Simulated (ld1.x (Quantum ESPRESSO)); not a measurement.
# Lutetium: generating and testing a PAW potential

Aim: build the potential from the settings below, then test how well it stands in for the atom: other configurations, scattering, ghost states and the plane-wave cutoff that it needs.

The numbers are computed with ld1.x (Quantum ESPRESSO) 7.5 (PBEsol, scalar-relativistic, spin-unpolarised reference atom).

### 1 Settings

Typed settings, in words:

```json
{
 "element": "lutetium (Lu, Z = 71)",
 "type": "PAW",
 "frozen core": "[Xe]",
 "valence charge": "17",
 "reference configuration": "4f14 5d1 6s2 6p0",
 "partial waves": "6s (bound): rcut 2.80, rcutus 3.30 bohr; 6s channel at 0.9 Ry: rcut 2.80, rcutus 3.30 bohr; 6p (bound, empty): rcut 3.10, rcutus 4.30 bohr; 6p channel at 3.8 Ry: rcut 3.10, rcutus 4.30 bohr; 5d (bound): rcut 1.70, rcutus 2.20 bohr; 5d channel at 0.3 Ry: rcut 1.70, rcutus 2.20 bohr; 4f (bound): rcut 0.60, rcutus 0.65 bohr; 4f channel at -0.1 Ry: rcut 0.60, rcutus 0.65 bohr",
 "local potential": "all-electron potential smoothed inside 0.65 bohr (lloc = -1)",
 "core correction": "Bessel-smoothed model core inside 0.30 bohr",
 "augmentation charge": "PSQ, inside the norm-conserving radii"
}
```

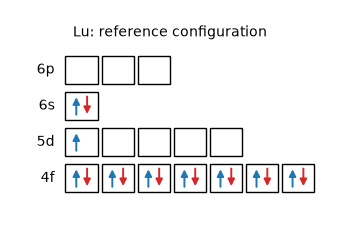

The outer shells as boxes. The arrows follow Hund's rule for the drawing; the calculation itself is spin-unpolarised.

An earlier all-electron run gives the scale for the radii.

All-electron outer shells of the reference configuration (PBEsol, scalar-relativistic, ld1.x):

| shell | level (eV) | outermost node (bohr) | outermost maximum (bohr) |
| --- | --- | --- | --- |
| 5s | -61.09 | 0.57 | 1.04 |
| 5p | -31.68 | 0.61 | 1.19 |
| 4f | -9.65 | – | 0.47 |
| 6s | -4.67 | 1.41 | 3.04 |
| 5d | -1.77 | 0.68 | 1.84 |
| 6p | -1.32 | 1.73 | 4.26 |

### 2 The generation run

Contents of Lu.in:

```
 &input
   title='Lu', zed=71., rel=1, dft='PBESOL', iswitch=3,
   config='[Xe] 4f14 5d1 6s2 6p0',
   nld=4, rlderiv=4.65, eminld=-3.0, emaxld=5.0, deld=0.02
 /
 &inputp
   pseudotype=3, lpaw=.true., tm=.true., lloc=-1, rcloc=0.65,
   nlcc=.true., new_core_ps=.true., rcore=0.30,
   which_augfun='PSQ', rmatch_augfun_nc=.true.,
   file_pseudopw='Lu.UPF', file_wfcaegen='ae.wfc', file_wfcncgen='nc.wfc', file_beta='beta', file_chi='chi', file_wfcusgen='us.wfc'
 /
8
6S  1  0   2.00   0.00  2.80  3.30  0.0
6S  1  0   0.00   0.90  2.80  3.30  0.0
6P  2  1   0.00   0.00  3.10  4.30  0.0
6P  2  1   0.00   3.80  3.10  4.30  0.0
5D  3  2   1.00   0.00  1.70  2.20  0.0
5D  3  2   0.00   0.30  1.70  2.20  0.0
4F  4  3  14.00   0.00  0.60  0.65  0.0
4F  4  3   0.00  -0.10  0.60  0.65  0.0
 &test
   configts(1)='4f14 5d1 6s2 6p0'
 /
```

On the command line:

```console
$ ld1.x < Lu.in > Lu.out
```

Output in Lu.out (without the banner and most projector matrices):

```text
     Program LD1 v.7.5
     --------------------------- All-electron run ----------------------------

     Lu
     scalar relativistic calculation

     atomic number is 71.00
     dft =PBESOL   lsd =0 sic =0 latt =0  beta=0.20 tr2=1.0E-14
     Exchange-correlation= PBESOL
                           (   1   4  10   8   0   0   0)
     mesh =1271 r(mesh) = 100.71756 a.u. xmin = -7.00 dx = 0.01250
     1 Ry =  13.60569312 eV, c = 137.03599908

     n l     nl                  e(Ry)          e(Ha)          e(eV)
     1 0     1S 1( 2.00)     -4646.7559     -2323.3779    -63222.3348
     2 0     2S 1( 2.00)      -791.0084      -395.5042    -10762.2176
     2 1     2P 1( 6.00)      -695.9169      -347.9585     -9468.4322
     3 0     3S 1( 2.00)      -179.2431       -89.6216     -2438.7273
     3 1     3P 1( 6.00)      -150.7136       -75.3568     -2050.5628
     4 0     4S 1( 2.00)       -35.6600       -17.8300      -485.1794
     4 1     4P 1( 6.00)       -26.2987       -13.1493      -357.8118
     3 2     3D 1(10.00)      -116.4633       -58.2317     -1584.5642
     5 0     5S 1( 2.00)        -4.4897        -2.2448       -61.0853
     5 1     5P 1( 6.00)        -2.3283        -1.1642       -31.6787
     4 2     4D 1(10.00)       -14.0943        -7.0472      -191.7629
     4 3     4F 1(14.00)        -0.7094        -0.3547        -9.6518
     5 2     5D 1( 1.00)        -0.1299        -0.0650        -1.7675
     6 0     6S 1( 2.00)        -0.3436        -0.1718        -4.6756
     6 1     6P 1( 0.00)        -0.0970        -0.0485        -1.3193

     final scf error:  1.9E-15 reached in  34 iterations

     Etot =  -29117.769752 Ry,  -14558.884876 Ha, -396167.439666 eV

     Ekin =   31818.618912 Ry,   15909.309456 Ha,  432914.364518 eV
     Encl =  -71767.991384 Ry,  -35883.995692 Ha, -976453.266828 eV
     Eh   =   11422.952952 Ry,    5711.476476 Ha,  155417.192423 eV
     Exc  =    -591.350232 Ry,    -295.675116 Ha,   -8045.729779 eV

     normalization and overlap integrals

     s(1S/1S) =  1.000000  <r> =   0.0193  <r2> =    0.0005  r(max) =   0.0121
     s(2S/2S) =  1.000000  <r> =   0.0818  <r2> =    0.0079  r(max) =   0.0689
     s(2P/2P) =  1.000000  <r> =   0.0729  <r2> =    0.0065  r(max) =   0.0564
     s(3S/3S) =  1.000000  <r> =   0.2127  <r2> =    0.0517  r(max) =   0.1969
     s(3P/3P) =  1.000000  <r> =   0.2124  <r2> =    0.0523  r(max) =   0.1920
     s(4S/4S) =  1.000000  <r> =   0.4780  <r2> =    0.2581  r(max) =   0.4437
     s(4P/4P) =  1.000000  <r> =   0.5080  <r2> =    0.2937  r(max) =   0.4664
     s(3D/3D) =  1.000000  <r> =   0.1925  <r2> =    0.0435  r(max) =   0.1572
     s(5S/5S) =  1.000000  <r> =   1.1709  <r2> =    1.5449  r(max) =   1.0380
     s(5P/5P) =  1.000000  <r> =   1.3946  <r2> =    2.2185  r(max) =   1.1910
     s(4D/4D) =  1.000000  <r> =   0.5477  <r2> =    0.3483  r(max) =   0.4782
     s(4F/4F) =  1.000000  <r> =   0.7247  <r2> =    0.7013  r(max) =   0.4664
     s(5D/5D) =  1.000000  <r> =   2.9076  <r2> =   10.8458  r(max) =   1.8447
     s(6S/6S) =  1.000000  <r> =   3.6304  <r2> =   15.0329  r(max) =   3.0414
     s(6P/6P) =  1.000000  <r> =   5.3330  <r2> =   33.1609  r(max) =   4.2623

     ------------------------ End of All-electron run ------------------------

     --------------------- Generating PAW atomic setup --------------------

      Generating local potential from pseudized AE potential:
      Matching radius rcloc =   0.6500

      Local pseudo, rcloc= 0.646 Estimated cut-off energy=    59.28 Ry

      Computing core charge for nlcc:

       r > 0.30 : true rho core
      Core charge pseudized with two Bessel functions
      Integrated core pseudo-charge :  43.24
      Wfc-us  6S rcutus= 3.278  Estimated cut-off energy=     4.24 Ry
      Wfc-us  6S rcutus= 3.278  Estimated cut-off energy=     7.13 Ry
      Wfc-us  6P rcutus= 4.316  Estimated cut-off energy=     4.03 Ry
      Wfc-us  6P rcutus= 4.316  Estimated cut-off energy=     6.44 Ry
      Wfc-us  5D rcutus= 2.197  Estimated cut-off energy=    23.24 Ry
      Wfc-us  5D rcutus= 2.197  Estimated cut-off energy=    24.44 Ry
      Wfc-us  4F rcutus= 0.646  Estimated cut-off energy=   371.96 Ry
      Wfc-us  4F rcutus= 0.646  Estimated cut-off energy=   374.02 Ry

     Required augmentation: PSQ   radius:    4.300000

     Q pseudized with Bessel functions
     Expected ecutrho=    1613.3033 due to l1=  3   l2=  3

     Estimated PAW energy = -823.585168 Ryd

     The PAW screened D coefficients
     1.53509     1.70256     0.00000     0.00000     0.00000     0.00000
     0.00000     0.00000
     1.70256     1.92040     0.00000     0.00000     0.00000     0.00000
     0.00000     0.00000
     0.00000     0.00000     0.21469     0.78128     0.00000     0.00000
     0.00000     0.00000
     0.00000     0.00000     0.78128     3.40506     0.00000     0.00000
     0.00000     0.00000
     0.00000     0.00000     0.00000     0.00000     0.29123     0.25883
     0.00000     0.00000
     0.00000     0.00000     0.00000     0.00000     0.25883     0.23165
     0.00000     0.00000
     0.00000     0.00000     0.00000     0.00000     0.00000     0.00000
    -5.12367    -3.52139
     0.00000     0.00000     0.00000     0.00000     0.00000     0.00000
    -3.52139    -2.41960

     The PAW descreened D coefficients (US)
     0.66831    -0.00906     0.00000     0.00000     0.00000     0.00000
     0.00000     0.00000
    -0.00906    -0.75201     0.00000     0.00000     0.00000     0.00000
     0.00000     0.00000
     0.00000     0.00000     0.40783     5.10971     0.00000     0.00000
     0.00000     0.00000
     0.00000     0.00000     5.10971   -12.80099     0.00000     0.00000
     0.00000     0.00000
     0.00000     0.00000     0.00000     0.00000     2.26417     1.32670
     0.00000     0.00000
     0.00000     0.00000     0.00000     0.00000     1.32670     2.35697
     0.00000     0.00000
     0.00000     0.00000     0.00000     0.00000     0.00000     0.00000
    13.32529     9.32700
     0.00000     0.00000     0.00000     0.00000     0.00000     0.00000
     9.32700     6.52934

     ------------------- End of pseudopotential generation -------------------

     [... the all-electron block is printed once more ...]


     Computing logarithmic derivative in   4.62321
     Computing logarithmic derivative in   4.62321
     Computing the partial wave expansion
     R is outside the sphere for l=    0 j= 0.00
     R is outside the sphere for l=    0 j= 0.00
     R is outside the sphere for l=    1 j= 0.00
     R is outside the sphere for l=    1 j= 0.00
     R is outside the sphere for l=    2 j= 0.00
     R is outside the sphere for l=    2 j= 0.00
     R is outside the sphere for l=    3 j= 0.00
     R is outside the sphere for l=    3 j= 0.00

     ---------------------- Testing the pseudopotential ----------------------

     Lu
     scalar relativistic calculation

     atomic number is 71.00   valence charge is 17.00
     dft = SLA  PW   PSX  PSC   lsd =0 sic =0 latt =0  beta=0.20 tr2=1.0E-14
     mesh =1271 r(mesh) = 100.71756 xmin = -7.00 dx = 0.01250

     n l     nl             e AE (Ry)        e PS (Ry)    De AE-PS (Ry)
     4 3     4F   1(14.00)       -0.70939       -0.70899       -0.00041
     3 2     5D   1( 1.00)       -0.12991       -0.12990       -0.00001
     1 0     6S   1( 2.00)       -0.34365       -0.34366        0.00001
     2 1     6P   1( 0.00)       -0.09697       -0.09697        0.00000

     eps = 2.5E-15  iter = 24

     Etot =  -29117.769752 Ry,  -14558.884876 Ha, -396167.439666 eV
     Etotps =  -823.579407 Ry,    -411.789704 Ha,  -11205.368676 eV

     Ekin =     817.726484 Ry,     408.863242 Ha,   11125.735600 eV
     Encl =   -1337.517233 Ry,    -668.758616 Ha,  -18197.849013 eV
     Ehrt =     287.561986 Ry,     143.780993 Ha,    3912.480138 eV
     Ecxc =    -591.350645 Ry,    -295.675322 Ha,   -8045.735400 eV
     (Ecc =    -233.558840 Ry,    -116.779420 Ha,   -3177.729906 eV)

     ---------------------- End of pseudopotential test ----------------------
```

Wall time 4.1 s (1 thread of Neoverse-V2, shared host). This counts the later configuration tests of the new file too.

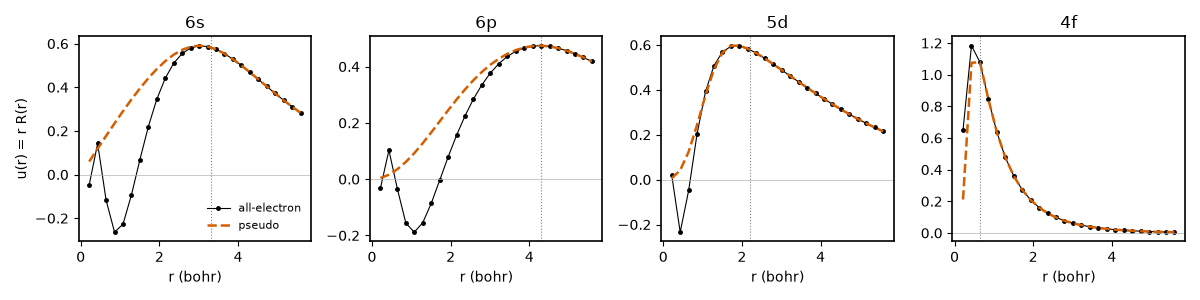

All-electron and pseudo partial waves (6s, 6p, 5d, 4f), with the matching radii dotted. The curves join 26 sampled radii, too few to resolve the innermost nodes.

(Continued in part 2 of 2.)
